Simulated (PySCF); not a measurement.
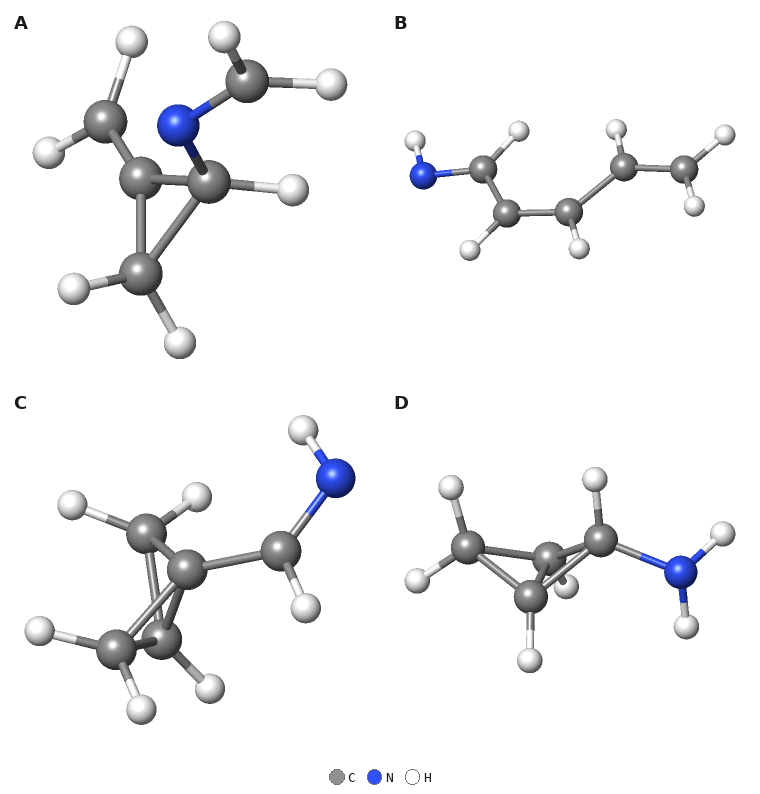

(Drawn from a calculation with PySCF.)

```xyz
13
charge 0, multiplicity 1
C    -2.4507   -0.8958   -0.0460
C    -1.1395   -0.6185   -0.1137
C    -0.5631    0.6203    0.3740
C     0.7391    0.9835    0.3457
C     1.8404    0.1932   -0.1865
N     3.0330    0.6465   -0.1633
H    -2.8565   -1.8378   -0.4216
H    -3.1590   -0.1839    0.3895
H    -0.4685   -1.3604   -0.5578
H    -1.2762    1.3296    0.8095
H     1.0368    1.9556    0.7502
H     1.5870   -0.7989   -0.6039
H     3.6772   -0.0336   -0.5760
```

Which panel shows the molecule in this file?

Answer. B. The file holds C5H7N, `[H]/N=C/C=C\C=C`.

Run times: 4 timed runs behind this (inputs of 12 to 13 atoms) took 31 to 53 s of wall time each, on one thread of Arm Neoverse V1 or Arm Neoverse V2 (where recorded). Some hosts were shared with other jobs.
